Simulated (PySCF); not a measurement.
**Atomic calculation, with input and output: Ar⁺**

System: Ar⁺, configuration 1s2 2s2 2p6 3s1 3p6, multiplicity 2.
Method: unrestricted PBE0, dyall-av2z, non-relativistic, point nucleus (PySCF).

### Results in brief

| quantity | value |
| --- | --- |
| outcome | converged |
| total energy | −526.225078 hartree |
| kinetic energy | 525.645301 hartree |
| ⟨S²⟩ | 0.752 |
| SCF iterations | 6 |
| hardware | 1 CPU thread, shared host |
| CPU time | 1.8 s (integrals apart) |

### Remarks

The driver held the occupations shell by shell, and empty s levels lie below the filled 3p. This is not the ground configuration of the species. Limits: unstable response matrix: no polarizability.

### The input
```python
from pyscf import gto, scf, dft, mp, cc
import basis_set_exchange as bse
mol = gto.M(atom="Ar 0 0 0", charge=1, spin=1, symmetry="D2h",
            basis=gto.basis.parse(bse.get_basis("dyall-av2z", elements=["Ar"], fmt="nwchem")))
mf = dft.UKS(mol, xc="PBE0")
mf.irrep_nelec = {'Ag': (3, 2), 'B1u': (2, 2), 'B2u': (2, 2), 'B3u': (2, 2)}
mf.kernel()
```

The script is an equivalent of what the driver set up; the driver started from orbitals of its own, so the log can be shorter than this script's would be, and it computed the properties (radii, ⟨L²⟩, response) afterwards. It held the occupations shell by shell, which the script's counts by irreducible representation don't always enforce.

### Log (extracts)
```
damping factor = 0
level_shift factor = 0
DIIS = <class 'pyscf.scf.diis.CDIIS'>
diis_start_cycle = 1
diis_space = 10
diis_damp = 0
SCF conv_tol = 1e-09
SCF conv_tol_grad = None
number electrons alpha = 9  beta = 8
XC functionals = PBE0
    C. Adamo and V. Barone.,  J. Chem. Phys. 110, 6158 (1999)
    M. Ernzerhof and G. E. Scuseria.,  J. Chem. Phys. 110, 5029 (1999)
cycle= 1 E= -526.224802717151  delta_E= -0.00671  |g|= 0.0268  |ddm|= 0.0893
cycle= 2 E= -526.225019580606  delta_E= -0.000217  |g|= 0.0159  |ddm|= 0.0344
cycle= 3 E= -526.225077543925  delta_E= -5.8e-05  |g|= 0.00146  |ddm|= 0.00883
cycle= 4 E= -526.225078313479  delta_E= -7.7e-07  |g|= 0.000363  |ddm|= 0.00129
cycle= 5 E= -526.22507838348  delta_E= -7e-08  |g|= 1.71e-05  |ddm|= 0.000503
cycle= 6 E= -526.22507838363  delta_E= -1.5e-10  |g|= 3.33e-07  |ddm|= 2.09e-05
converged SCF energy = -526.22507838363  <S^2> = 0.75218846  2S+1 = 2.0021873
```

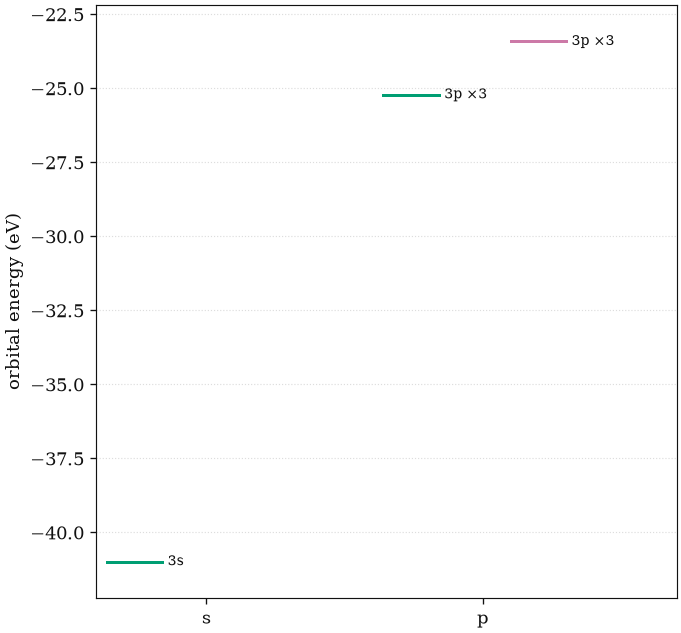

**Figure 1.** Orbital energies of the mean field, from the top down to −41.0 eV, by angular momentum, α spin at the left of each column and β at the right; ×n counts the orbitals under one label. Empty levels that the record names by l alone aren't drawn. The highest filled orbital is 3p β at −23.4 eV, the lowest empty one s β at −35.5 eV.
